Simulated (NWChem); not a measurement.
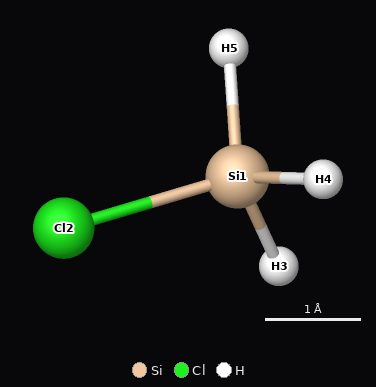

Fig. 1: The input geometry (ball-and-stick view, seen at a tilt; atoms are numbered from 1 in the order of the input). Bond lengths as drawn: Cl–Si 2.01 Å and H–Si 1.46 Å.

# Property calculation, with input and output: SiH3Cl (charge +1)

- system: SiH3Cl, charge +1, multiplicity 2
- method: PW86PBE/STO-6G, UKS, DKH3 (NWChem 7.3.0)

The run did not end well. The geometry is that of the parent species in another charge or spin state. The geometry comes from this level: GFN2-xTB.

## Log
```
============================== echo of input deck ==============================
echo
start clh3si
title "ClH3Si"
memory stack 880 mb heap 220 mb global 1100 mb
charge 1

geometry noautosym nocenter
   zmatrix
     Si
     Cl 1 2.010196
     H 1 1.458359 2 108.3209
     H 1 1.458326 3 110.77236 2 118.46061
     H 1 1.458469 4 110.72586 3 -123.30291
   end
end

basis "ao basis" spherical
   * library STO-6G
end

relativistic
   douglas-kroll dk3
end

dft
   xc xperdew86 cpbe96
   mult 2
   grid medium
   convergence energy 1e-07
   direct
   maxiter 150
   mulliken
   noprint "final vectors analysis"
end

property
   electrondensity
   octupole
   efield
   dipole
end

task dft property
================================================================================

             Northwest Computational Chemistry Package (NWChem) 7.3.0
             --------------------------------------------------------

           Job information
           ---------------

    nwchem branch   = 7.3.0
    use scalapack   = T
    input           = clh3si.nw
    prefix          = clh3si.
    data base       = ./clh3si.db
    status          = startup
    nproc           =        1

           Memory information
           ------------------

    heap     =     28835836 doubles =      220.0 Mbytes
    stack    =    115343361 doubles =      880.0 Mbytes
    global   =    144179200 doubles =     1100.0 Mbytes (distinct from heap & stack)
    total    =    288358397 doubles =     2200.0 Mbytes
    verify   = yes
    hardfail = no

           Directory information
           ---------------------

  0 permanent = .
  0 scratch   = .

                                NWChem Input Module
                                -------------------

                                      ClH3Si
                                      ------

 Scaling coordinates for geometry "geometry" by  1.889725989
 (inverse scale =  0.529177249)

                             Geometry "geometry" -> ""
                             -------------------------

 Output coordinates in angstroms (scale by  1.889725989 to convert to a.u.)

  No.       Tag          Charge          X              Y              Z
 ---- ---------------- ---------- -------------- -------------- --------------
    1 Si                  14.0000     0.00000000     0.00000000     0.00000000
    2 Cl                  17.0000     0.00000000     0.00000000     2.01019600
    3 H                    1.0000     1.38443606     0.00000000    -0.45841876
    4 H                    1.0000    -0.69524359     1.19874073    -0.45428157
    5 H                    1.0000    -0.69398729    -1.20110375    -0.45040344

      Atomic Mass
      -----------

      Si                27.976930
      Cl                34.968850
      H                  1.007825

 Effective nuclear repulsion energy (a.u.)      88.0988522398

            Nuclear Dipole moment (a.u.)
            ----------------------------
        X                 Y               Z
 ---------------- ---------------- ----------------
    -0.0090608825    -0.0044654611    62.0023409882

                                Z-matrix (user)
                                --------

 Units are Angstrom for bonds and degrees for angles

      Type          Name      I     J     K     L     M      Value
      ----------- --------  ----- ----- ----- ----- ----- ----------
    1 Stretch                  2     1                       2.01020
    2 Stretch                  3     1                       1.45836
    3 Bend                     3     1     2               108.32090
    4 Stretch                  4     1                       1.45833
    5 Bend                     4     1     3               110.77236
    6 Torsion                  4     1     3     2         118.46061
    7 Stretch                  5     1                       1.45847
    8 Bend                     5     1     4               110.72586
    9 Torsion                  5     1     4     3        -123.30291

            XYZ format geometry
            -------------------
     5
 geometry
 Si                    0.00000000     0.00000000     0.00000000
 Cl                    0.00000000     0.00000000     2.01019600
 H                     1.38443606     0.00000000    -0.45841876
 H                    -0.69524359     1.19874073    -0.45428157
 H                    -0.69398729    -1.20110375    -0.45040344

 ==============================================================================
                                internuclear distances
 ------------------------------------------------------------------------------
       center one      |      center two      | atomic units |  angstroms
 ------------------------------------------------------------------------------
    2 Cl               |   1 Si               |     3.79872  |     2.01020
    3 H                |   1 Si               |     2.75590  |     1.45836
    4 H                |   1 Si               |     2.75584  |     1.45833
    5 H                |   1 Si               |     2.75611  |     1.45847
 ------------------------------------------------------------------------------
                         number of included internuclear distances:          4
 ==============================================================================

 ==============================================================================
                                 internuclear angles
 ------------------------------------------------------------------------------
        center 1       |       center 2       |       center 3       |  degrees
 ------------------------------------------------------------------------------
    2 Cl               |   1 Si               |   3 H                |   108.32
    2 Cl               |   1 Si               |   4 H                |   108.15
    2 Cl               |   1 Si               |   5 H                |   107.99
    3 H                |   1 Si               |   4 H                |   110.77
    3 H                |   1 Si               |   5 H                |   110.77
    4 H                |   1 Si               |   5 H                |   110.73
 ------------------------------------------------------------------------------
                            number of included internuclear angles:          6
 ==============================================================================

 Summary of "ao basis" -> "" (spherical)
 ------------------------------------------------------------------------------
       Tag                 Description            Shells   Functions and Types
 ---------------- ------------------------------  ------  ---------------------
 *                           STO-6G                   on all atoms

Douglas-Kroll integrals are switched on !

Integrals for the no-pair equation with
Douglas-Kroll Hamiltonian correct to third order in the external potential
will be computed (3rd-order Douglas-Kroll).

  pbe96 is a nonlocal functional; adding pw91lda local functional.
                              NWChem Property Module
                              ----------------------

                                      ClH3Si

  itol2e modified to match energy
  convergence criterion.

                                 NWChem DFT Module
                                 -----------------

                                      ClH3Si

                      Basis "ao basis" -> "ao basis" (spherical)
                      -----
  [basis functions not shown]

 Summary of "ao basis" -> "ao basis" (spherical)
 ------------------------------------------------------------------------------
       Tag                 Description            Shells   Functions and Types
 ---------------- ------------------------------  ------  ---------------------
 Si                          STO-6G                  5        9   3s2p
 Cl                          STO-6G                  5        9   3s2p
 H                           STO-6G                  1        1   1s

 Summary of "ao basis" -> "ao basis" (spherical)
 ------------------------------------------------------------------------------
       Tag                 Description            Shells   Functions and Types
 ---------------- ------------------------------  ------  ---------------------
 Si                          STO-6G                  5        9   3s2p
 Cl                          STO-6G                  5        9   3s2p
 H                           STO-6G                  1        1   1s

  Caching 1-el integrals
  itol2e modified to match energy
  convergence criterion.

            General Information
            -------------------
          SCF calculation type: DFT
          Wavefunction type:  spin polarized.
          No. of atoms     :     5
          No. of electrons :    33
           Alpha electrons :    17
            Beta electrons :    16
          Charge           :     1
          Spin multiplicity:     2
          Use of symmetry is: off; symmetry adaption is: off
          Maximum number of iterations: 150
          This is a Direct SCF calculation.
          AO basis - number of functions:    21
                     number of shells:    13
          Convergence on energy requested:  1.00D-07
          Convergence on density requested:  1.00D-05
          Convergence on gradient requested:  5.00D-04

              XC Information
              --------------
                   Perdew 1986 Exchange Functional  1.000
            Perdew 1991 LDA Correlation Functional  1.000 local
           PerdewBurkeErnz. Correlation Functional  1.000 non-local

             Grid Information
             ----------------
          Grid used for XC integration:  fine
          Radial quadrature: Mura-Knowles
          Angular quadrature: Lebedev.
          Tag              B.-S. Rad. Rad. Pts. Rad. Cut. Ang. Pts.
          ---              ---------- --------- --------- ---------
          Si                  1.10      123           8.0       770
          Cl                  1.00      123          10.0       770
          H                   0.35       60           9.0       590
          Grid pruning is: on
          Number of quadrature shells:   426
          Spatial weights used:  Erf1

          Convergence Information
          -----------------------
          Convergence aids based upon iterative change in
          total energy or number of iterations.
          Levelshifting, if invoked, occurs when the
          HOMO/LUMO gap drops below (HL_TOL):  1.00D-02
          DIIS, if invoked, will attempt to extrapolate
          using up to (NFOCK): 10 stored Fock matrices.

                    Damping( 0%)  Levelshifting(0.5)       DIIS
                  --------------- ------------------- ---------------
          dE  on:    start            ASAP                start
          dE off:    2 iters        150 iters           150 iters

      Screening Tolerance Information
      -------------------------------
          Density screening/tol_rho:  1.00D-11
          AO Gaussian exp screening on grid/accAOfunc:  16
          CD Gaussian exp screening on grid/accCDfunc:  20
          XC Gaussian exp screening on grid/accXCfunc:  20
          Schwarz screening/accCoul:  1.00D-08

      Superposition of Atomic Density Guess
      -------------------------------------

 Sum of atomic energies:        -747.10230697

 Renormalizing density from      34.00 to     33

      Non-variational initial energy
      ------------------------------

 Total energy =    -734.914987
 1-e energy   =   -1180.065401
 2-e energy   =     357.051561
 HOMO         =      -0.568727
 LUMO         =      -0.045543

   Time after variat. SCF:      6.0

     ---------------------------------------------
      Total Density - Mulliken Population Analysis
     ---------------------------------------------

    Atom       Charge   Shell Charges
 -----------   ------   -------------------------------------------------------
    1 Si  14    12.90   2.00  1.99  5.91  1.33  1.66
    2 Cl  17    17.62   2.00  2.00  6.00  1.98  5.65
    3 H    1     1.02   1.02
    4 H    1     0.76   0.76
    5 H    1     0.70   0.70

     --------------------------------------------
      Spin Density - Mulliken Population Analysis
     --------------------------------------------

    Atom       Charge   Shell Charges
 -----------   ------   -------------------------------------------------------
    1 Si  14     0.37   0.00  0.00  0.01 -0.00  0.37
    2 Cl  17     0.05  -0.00  0.00  0.00  0.00  0.05
    3 H    1     0.00   0.00
    4 H    1     0.26   0.26
    5 H    1     0.32   0.32
   Time prior to 1st pass:      6.0

 Grid_pts file          = ./clh3si.gridpts.0
 Record size in doubles =  12289        No. of grid_pts per rec  =   3070
 Max. records in memory =    119        Max. recs in file   = *********

           Memory utilization after 1st SCF pass:
           Heap Space remaining (MW):        0.00                  54
          Stack Space remaining (MW):      115.34           115342996

   convergence    iter        energy       DeltaE   RMS-Dens  Diis-err    time
 ---------------- ----- ----------------- --------- --------- ---------  ------
 d= 0,ls=0.0,diis     1   -750.1765471999 -8.38D+02  6.24D-02  1.31D-01     9.3
                                                     8.29D-02  1.45D-01
 d= 0,ls=0.5,diis     2   -749.8974258233  2.79D-01  2.11D-02  5.62D-01    12.1
                                                     1.64D-02  3.73D-01
 d= 0,ls=0.5,diis     3   -750.1543644328 -2.57D-01  1.66D-02  2.06D-01    14.9
                                                     1.27D-02  1.47D-01
 d= 0,ls=0.5,diis     4   -750.2800208445 -1.26D-01  1.04D-02  6.03D-02    18.3
                                                     9.30D-03  5.20D-02
 d= 0,ls=0.5,diis     5   -750.3301172758 -5.01D-02  5.15D-03  1.35D-02    21.3
                                                     5.82D-03  1.64D-02
  Resetting Diis
 d= 0,ls=0.5,diis     6   -750.3469465688 -1.68D-02  2.11D-03  2.98D-03    24.4
                                                     2.88D-03  6.64D-03
 d= 0,ls=0.5,diis     7   -750.3518682771 -4.92D-03  2.87D-03  1.45D-03    27.9
                                                     5.63D-03  4.70D-03
 d= 0,ls=0.5,diis     8   -750.3581554328 -6.29D-03  8.39D-04  1.36D-04    30.7
                                                     2.48D-03  1.05D-03
 d= 0,ls=0.5,diis     9   -750.3597882996 -1.63D-03  1.37D-03  1.18D-04    33.4
                                                     1.65D-03  5.63D-04
 d= 0,ls=0.5,diis    10   -750.3605979493 -8.10D-04  1.13D-03  1.16D-05    36.6
                                                     1.21D-03  4.29D-04
 d= 0,ls=0.5,diis    11   -750.3609421614 -3.44D-04  7.68D-04  3.20D-05    39.7
                                                     8.27D-04  4.49D-04
 d= 0,ls=0.5,diis    12   -750.3610904299 -1.48D-04  4.16D-04  1.06D-04    42.8
                                                     6.00D-04  4.94D-04
 d= 0,ls=0.5,diis    13   -750.3612189971 -1.29D-04  1.48D-04  1.45D-04    46.2
                                                     5.05D-04  4.79D-04
 d= 0,ls=0.5,diis    14   -750.3613789916 -1.60D-04  9.20D-05  1.30D-04    49.2
                                                     4.20D-04  3.96D-04
```

This output came from the following input.

## The input
```
echo
start clh3si
title "ClH3Si"
memory stack 880 mb heap 220 mb global 1100 mb
charge 1

geometry noautosym nocenter
   zmatrix
     Si
     Cl 1 2.010196
     H 1 1.458359 2 108.3209
     H 1 1.458326 3 110.77236 2 118.46061
     H 1 1.458469 4 110.72586 3 -123.30291
   end
end

basis "ao basis" spherical
   * library STO-6G
end

relativistic
   douglas-kroll dk3
end

dft
   xc xperdew86 cpbe96
   mult 2
   grid medium
   convergence energy 1e-07
   direct
   maxiter 150
   mulliken
   noprint "final vectors analysis"
end

property
   electrondensity
   octupole
   efield
   dipole
end

task dft property
```

Launched with:
```bash
nwchem clh3si.nw > clh3si.out
```

## What the run reported

| quantity | value |
| --- | --- |
| outcome | stopped at the time limit |
| basis functions | 21 |
| hardware | 1 thread of Intel Xeon @ 2.50GHz (Skylake/Cascade Lake), 16 GiB of memory available, shared host |
| wall time | 53 s |
| peak memory | 0.11 GiB |

## What went wrong

The run was cut off by its time limit, so the output is incomplete.
